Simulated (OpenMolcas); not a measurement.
# C4H14OSi2 (SMILES C[SiH](C)O[SiH](C)C): a chain of runs

Wanted: a single-point energy (singlet C4H14OSi2, HF/ANO-RCC-MB), then the energy (singlet C4H14OSi2, CASSCF(2,2)/ANO-RCC-VDZ), then the energy (singlet C4H14OSi2, CASPT2(2,2)/ANO-RCC-VDZ), then a single-point energy (doublet [C4H14OSi2]+, CASPT2(1,2)/ANO-RCC-VDZ) of C4H14OSi2. 

The results are computed with OpenMolcas 26.06.

## 1. Starting point

C4H14OSi2: 21 atoms, total charge 0, spin state singlet. SMILES: `C[SiH](C)O[SiH](C)C`. Geometry: relaxed at GFN2-xTB. This is one conformer, not always the lowest.

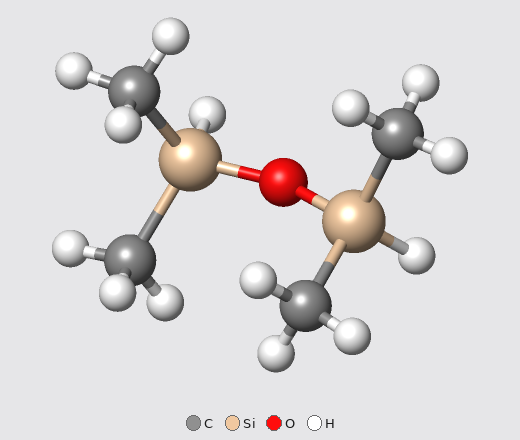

The structure, seen from a chosen angle (carbon grey, silicon light orange, oxygen red, hydrogen white).

## 2. The energy at HF/ANO-RCC-MB (DKH2) (run 1)

File step1.inp:

```
* C4H14OSi2 Hartree-Fock
>>> EXPORT MOLCAS_PRINT=2

&GATEWAY
  Coord
  21
  angstrom
  C       -0.615900      -1.179600       2.113100
  Si      -0.978050       0.525020       1.353940
  C       -2.643770       0.505770       0.439810
  O        0.204490       0.913560       0.304860
  Si       1.154080       0.786450      -1.010750
  C        2.823580       0.051770      -0.480460
  C        0.319050      -0.324300      -2.307740
  H       -1.339140      -1.434010       2.881580
  H        0.369330      -1.200220       2.569770
  H       -0.644170      -1.965870       1.363050
  H       -0.906320       1.598680       2.350510
  H       -3.473790       0.370120       1.125830
  H       -2.688900      -0.296840      -0.291810
  H       -2.804350       1.439360      -0.090820
  H        1.283050       2.169390      -1.483720
  H        3.268410       0.634720       0.320000
  H        3.527170       0.037000      -1.306800
  H        2.717320      -0.968040      -0.120650
  H        0.204760      -1.342800      -1.945980
  H        0.894010      -0.366440      -3.227180
  H       -0.670860       0.046270      -2.556530
  Basis=ANO-RCC-MB
  Group=NoSym

&SEWARD

&SCF
  PrOrbitals=1 1
```

Command:

```console
$ export MOLCAS_MEM=1860
$ pymolcas step1.inp > step1.log
```

The log of the run:

```text
--- Start Module: gateway ---
[...]
--- Stop Module: gateway /rc=_RC_ALL_IS_WELL_ ---
--- Start Module: seward ---
[...]
      Basis functions           57
--- Stop Module: seward /rc=_RC_ALL_IS_WELL_ ---
[...]
--- Start Module: scf ---
[...]
       Convergence after   9 Iterations
[...]
::    Total SCF energy                               -813.3843678123
[...]
      Total spin, S                                     0.0000000000
[...]
      Total electronic charge=   74.000000
      Total            charge=   -0.000000
[...]
      Dipole Moment (debye):
      Origin of the operator (angstrom)=    0.0487    0.2884    0.0838
                   X= -2.6173E-01               Y= -1.0587E+00               Z= -3.5788E-01           Total=  1.1478E+00
      Quadrupole Moment (debye*angstrom):
[...]
--- Stop Module: scf /rc=_RC_ALL_IS_WELL_ ---
[...]
```

Wall time 13 s (1 thread of Arm Neoverse V1, shared host); peak memory 0.41 GiB.

## 3. A single-point energy at CASSCF(2,2)/ANO-RCC-VDZ (DKH2, RICD fitting) (run 2)

File step2.inp:

```
&GATEWAY
COORD
21
angstrom
C       -0.615900      -1.179600       2.113100
Si      -0.978050       0.525020       1.353940
C       -2.643770       0.505770       0.439810
O        0.204490       0.913560       0.304860
Si       1.154080       0.786450      -1.010750
C        2.823580       0.051770      -0.480460
C        0.319050      -0.324300      -2.307740
H       -1.339140      -1.434010       2.881580
H        0.369330      -1.200220       2.569770
H       -0.644170      -1.965870       1.363050
H       -0.906320       1.598680       2.350510
H       -3.473790       0.370120       1.125830
H       -2.688900      -0.296840      -0.291810
H       -2.804350       1.439360      -0.090820
H        1.283050       2.169390      -1.483720
H        3.268410       0.634720       0.320000
H        3.527170       0.037000      -1.306800
H        2.717320      -0.968040      -0.120650
H        0.204760      -1.342800      -1.945980
H        0.894010      -0.366440      -3.227180
H       -0.670860       0.046270      -2.556530
BASIS=ANO-RCC-MB
GROUP=NoSym
&SEWARD
&RASSCF
FILEORB=$CurrDir/step1.ScfOrb
SPIN=1
NACTEL=2 0 0
INACTIVE=36
RAS2=2
ORBLISTING=Nothing
>>> COPY $Project.RunFile RUNFIL1
>>> COPY $Project.RasOrb INPORB
&GATEWAY
COORD
21
angstrom
C       -0.615900      -1.179600       2.113100
Si      -0.978050       0.525020       1.353940
C       -2.643770       0.505770       0.439810
O        0.204490       0.913560       0.304860
Si       1.154080       0.786450      -1.010750
C        2.823580       0.051770      -0.480460
C        0.319050      -0.324300      -2.307740
H       -1.339140      -1.434010       2.881580
H        0.369330      -1.200220       2.569770
H       -0.644170      -1.965870       1.363050
H       -0.906320       1.598680       2.350510
H       -3.473790       0.370120       1.125830
H       -2.688900      -0.296840      -0.291810
H       -2.804350       1.439360      -0.090820
H        1.283050       2.169390      -1.483720
H        3.268410       0.634720       0.320000
H        3.527170       0.037000      -1.306800
H        2.717320      -0.968040      -0.120650
H        0.204760      -1.342800      -1.945980
H        0.894010      -0.366440      -3.227180
H       -0.670860       0.046270      -2.556530
BASIS=ANO-RCC-VDZ
GROUP=NoSym
RICD
&SEWARD
>>> COPY $Project.RunFile RUNFIL2
&EXPBAS
&RASSCF
FILEORB=$Project.ExpOrb
SPIN=1
NACTEL=2 0 0
INACTIVE=36
RAS2=2
ORBLISTING=Nothing
ORBAPPEAR=Compact
```

Command:

```console
$ export MOLCAS_MEM=1860
$ pymolcas step2.inp > step2.log
```

The log of the run:

```text
--- Start Module: gateway ---
[...]
--- Stop Module: gateway /rc=_RC_ALL_IS_WELL_ ---
[...]
      Basis functions           57
[...]
      Number of active orbitals                  2
[...]
      Spin quantum number                      0.0
[...]
      Active orbitals                            2
[...]
      Number of CSFs                             3
[...]
      Number of root(s) required                 1
[...]
      Convergence after 28 iterations
[...]
      printout of CI-coefficients larger than  0.05 for root  1
      energy=    -813.396716
      conf/sym  11     Coeff  Weight
             1  20   0.99623 0.99247
             3  02  -0.08676 0.00753
      Natural orbitals and occupation numbers for root  1
      sym 1:   1.984944   0.015056
      ************************************************************************************************************************
      *                                                    Final results                                                     *
[...]
::    RASSCF root number  1 Total energy:   -813.39671602
[...]
      Basis functions           99
[...]
--- Start Module: expbas ---
[...]
--- Stop Module: expbas /rc=_RC_ALL_IS_WELL_ ---
--- Start Module: rasscf ---
[...]
      Convergence after 30 iterations
[...]
      Natural orbitals and occupation numbers for root  1
      sym 1:   1.988083   0.011917
      ************************************************************************************************************************
      *                                                    Final results                                                     *
[...]
::    RASSCF root number  1 Total energy:   -813.71541702
[...]
      Total electronic charge=   74.000000
      Total            charge=   -0.000000
[...]
      Dipole Moment (debye):
      Origin of the operator (angstrom)=    0.0487    0.2884    0.0838
                   X= -3.3561E-01               Y= -1.3723E+00               Z= -5.5617E-01           Total=  1.5183E+00
      Quadrupole Moment (debye*angstrom):
[...]
--- Stop Module: rasscf /rc=_RC_ALL_IS_WELL_ ---
[...]
```

Wall time 26 s (1 thread of Arm Neoverse V1, shared host); peak memory 0.41 GiB.

Run 3 isn't shown in full; the table further down has it.

## 4. The doublet cation: the energy at CASPT2(1,2)/ANO-RCC-VDZ (DKH2, RICD fitting, ipea shift 0.25 Eh, pt2 variant SS) (run 4)

File step4.inp:

```
* C4H14OSi2 CASPT2

&GATEWAY
  COORD
  21
  angstrom
  C       -0.615900      -1.179600       2.113100
  Si      -0.978050       0.525020       1.353940
  C       -2.643770       0.505770       0.439810
  O        0.204490       0.913560       0.304860
  Si       1.154080       0.786450      -1.010750
  C        2.823580       0.051770      -0.480460
  C        0.319050      -0.324300      -2.307740
  H       -1.339140      -1.434010       2.881580
  H        0.369330      -1.200220       2.569770
  H       -0.644170      -1.965870       1.363050
  H       -0.906320       1.598680       2.350510
  H       -3.473790       0.370120       1.125830
  H       -2.688900      -0.296840      -0.291810
  H       -2.804350       1.439360      -0.090820
  H        1.283050       2.169390      -1.483720
  H        3.268410       0.634720       0.320000
  H        3.527170       0.037000      -1.306800
  H        2.717320      -0.968040      -0.120650
  H        0.204760      -1.342800      -1.945980
  H        0.894010      -0.366440      -3.227180
  H       -0.670860       0.046270      -2.556530
  BASIS = ANO-RCC-VDZ
  GROUP = NoSym
  RICD

&SEWARD

&RASSCF
  FILEORB = $CurrDir/step2.RasOrb
  SPIN = 2
  NACTEL = 1 0 0
  INACTIVE = 36
  RAS2 = 2
  ORBLISTING = Nothing
  ORBAPPEAR = Compact

&CASPT2
  IMAGINARY = 0.2
```

Command:

```console
$ export MOLCAS_MEM=1860
$ pymolcas step4.inp > step4.log
```

The log of the run:

```text
--- Start Module: gateway ---
[...]
--- Stop Module: gateway /rc=_RC_ALL_IS_WELL_ ---
[...]
      Basis functions           99
[...]
--- Start Module: rasscf ---
[...]
      Number of active orbitals                  2
[...]
      Spin quantum number                      0.5
[...]
      Active orbitals                            2
[...]
      Number of CSFs                             2
[...]
      Number of root(s) required                 1
[...]
      Convergence after 39 iterations
[...]
      printout of CI-coefficients larger than  0.05 for root  1
      energy=    -813.348856
      conf/sym  11     Coeff  Weight
             1  u0   1.00000 1.00000
      Natural orbitals and occupation numbers for root  1
      sym 1:   1.000000   0.000000
      ************************************************************************************************************************
      *                                                    Final results                                                     *
[...]
::    RASSCF root number  1 Total energy:   -813.34885588
[...]
      Total electronic charge=   73.000000
      Total            charge=    1.000000
[...]
      Dipole Moment (debye):
      Origin of the operator (angstrom)=    0.0487    0.2884    0.0838
                   X=  1.6188E-01               Y= -2.6414E-01               Z=  8.9151E-02           Total=  3.2238E-01
      Center of Charge (angstrom)
[...]
--- Stop Module: rasscf /rc=_RC_ALL_IS_WELL_ ---
[...]
--- Start Module: caspt2 ---
[...]
      E2 (Variational):          -0.5719763399
      Total energy:            -813.9208322151
[...]
      Reference weight:           0.81707
[...]
::    CASPT2 Root  1     Total energy:   -813.92083222
[...]
--- Stop Module: caspt2 /rc=_RC_ALL_IS_WELL_ ---
[...]
```

It took 17 s on 1 thread of Arm Neoverse V1, shared host; peak memory 0.083 GiB.

## 5. All runs side by side

| run | level | integral approximation | active rule | partner | energy (Eh) | dipole moment (D) of the reference | wall time |
| --- | --- | --- | --- | --- | --- | --- | --- |
| 1 | HF/ANO-RCC-MB (DKH2) | none | – | base | -813.384368 | 1.15 | 13 s |
| 2 | CASSCF(2,2)/ANO-RCC-VDZ (DKH2, RICD fitting) | RICD | frontier window | base | -813.715417 | 1.52 | 26 s |
| 3 | CASPT2(2,2)/ANO-RCC-VDZ (DKH2, RICD fitting, ipea shift 0.25 Eh, pt2 variant SS) | RICD | frontier window | base | -814.293366 | 1.52 | 8.7 s |
| 4 | CASPT2(1,2)/ANO-RCC-VDZ (DKH2, RICD fitting, ipea shift 0.25 Eh, pt2 variant SS) | RICD | frontier window | cation | -813.920832 | – | 17 s |

## 6. Outcome

```
                                          quantity          value
                      doublet cation: total energy  -813.92083 Eh
vertical ionisation energy (to the doublet cation)      10.137 eV
```

**Reading.** The vertical ionisation energy comes to 10.14 eV (234 kcal/mol). In run 1 the basis is minimal, so the values are rough. All runs together took 65 s, the longest 26 s.
